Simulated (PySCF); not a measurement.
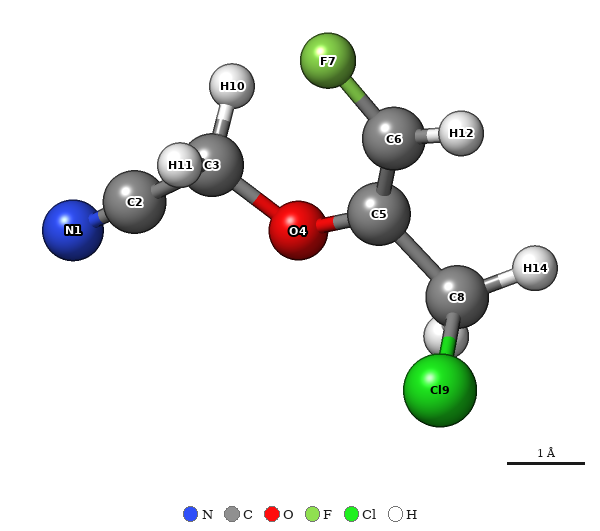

Fig. 1: The input geometry (ball-and-stick view, seen at a tilt; atoms are numbered from 1 in the order of the input). Bond lengths as drawn: C–C 1.33 to 1.50 Å, C–Cl 1.79 Å, C–F 1.35 Å, C–H 1.08 to 1.10 Å, C–N 1.14 Å and C–O 1.36 to 1.42 Å.

**C5H5ClFNO: NMR shielding calculation**

C5H5ClFNO, computed with GIAO KT3/6-311G** NMR shielding, non-relativistic, gas phase (PySCF 2.14.0).

The geometry comes from this level: GFN2-xTB. It belongs to a series of runs on one base structure; here: KT3/6-311G**; guess atom; conv 1e-06. Figures and captions count atoms from 1; the log counts them from 0 in places.

## Input file
```
{"job": {"kind": "nmr", "xc": "KT3", "basis": "6-311G**", "pop": true, "scf": {"guess": "atom", "conv": 1e-06}}, "charge": 0, "multiplicity": 1}
N      3.441373    -1.395817     1.388977
C      2.653221    -0.744167     0.882625
C      1.663059     0.092554     0.234097
O      0.377733    -0.447443     0.499071
C     -0.706573     0.133899    -0.071835
C     -0.777690     1.236466    -0.815134
F      0.275096     2.018691    -1.142360
C     -1.946286    -0.660291     0.207706
Cl    -2.310430    -1.727207    -1.186894
H      1.754782     1.113414     0.632468
H      1.872042     0.109112    -0.845404
H     -1.701146     1.604169    -1.228810
H     -1.778529    -1.307434     1.066979
H     -2.817330    -0.026418     0.356348
```

The first line tells a small driver script what to run in PySCF; the rest is the geometry in Å.

Run on 1 CPU thread, shared host.

Launched with:
```bash
OMP_NUM_THREADS=1 python <driver script> task.json out
```

## The program's output
```
final grid: 128456 points
cycle   1  E = -892.4910879748  dE =  2.028e+00  |g| = 1.279e+00  |ddm| = 3.582e+00
cycle   2  E = -891.8997947751  dE =  5.913e-01  |g| = 1.936e+00  |ddm| = 3.900e+00
cycle   3  E = -892.6861753259  dE = -7.864e-01  |g| = 8.500e-01  |ddm| = 3.191e+00
cycle   4  E = -892.8537185352  dE = -1.675e-01  |g| = 1.344e-01  |ddm| = 5.943e-01
cycle   5  E = -892.8546726757  dE = -9.541e-04  |g| = 1.196e-01  |ddm| = 2.164e-01
cycle   6  E = -892.8574400777  dE = -2.767e-03  |g| = 4.421e-02  |ddm| = 1.177e-01
cycle   7  E = -892.8578965459  dE = -4.565e-04  |g| = 1.072e-02  |ddm| = 4.892e-02
cycle   8  E = -892.8579280936  dE = -3.155e-05  |g| = 2.131e-03  |ddm| = 1.153e-02
cycle   9  E = -892.8579290166  dE = -9.230e-07  |g| = 8.477e-04  |ddm| = 2.464e-03
converged SCF energy = -892.8579290166

GIAO shielding tensors (ppm)
atom      isotropic    diamagn.    paramagn.     s11        s22        s33       span
  0 N      -13.369     345.399    -358.768   -175.507   -150.482    285.882    461.389
  1 C       86.016     260.369    -174.354    -18.611    -16.475    293.134    311.745
  2 C      134.359     247.213    -112.854    112.878    115.245    174.955     62.077
  3 O      217.439     395.961    -178.521    149.572    235.474    267.272    117.700
  4 C       54.994     259.289    -204.295    -13.811     68.269    110.524    124.335
  5 C       57.076     253.965    -196.888     -5.028     84.915     91.342     96.370
  6 F      334.115     475.362    -141.247    275.972    306.237    420.135    144.163
  7 C      142.008     247.465    -105.457    117.905    146.361    161.758     43.853
  8 Cl     780.445    1148.877    -368.432    515.578    750.952   1074.804    559.226
  9 H       27.031      28.570      -1.539     21.919     28.496     30.678      8.759
 10 H       27.094      28.824      -1.730     22.379     28.492     30.411      8.031
 11 H       25.463      29.958      -4.495     22.413     23.977     30.001      7.588
 12 H       28.196      28.729      -0.532     23.397     27.923     33.270      9.873
 13 H       28.127      28.573      -0.446     22.656     27.889     33.836     11.180
```

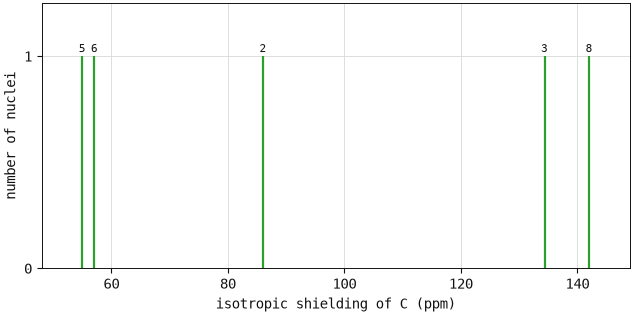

Fig. 2: Isotropic shieldings of the carbon nuclei in this fixed geometry, labelled by atom number; shielding grows to the right, so chemical shift grows to the left. The least shielded is C5 (55.0 ppm), the most shielded C8 (142.0 ppm).

## Key numbers

- outcome: converged
- total energy: −892.857929 hartree
- HOMO: −6.02 eV
- LUMO: −1.59 eV
- dipole moment: 3.72 D
- isotropic shielding, N: −13.4 ppm
- isotropic shielding, C: 55.0 to 142.0 ppm
- isotropic shielding, O: 217.4 ppm
- isotropic shielding, F: 334.1 ppm
- isotropic shielding, Cl: 780.4 ppm
- wall time: 36 s
- peak memory: 0.78 GiB

## Notes

Settings chosen away from the usual ones: KT3/6-311G**; guess atom; conv 1e-06.

Hardware: one thread of Arm Neoverse V1. The machine was shared with other jobs.
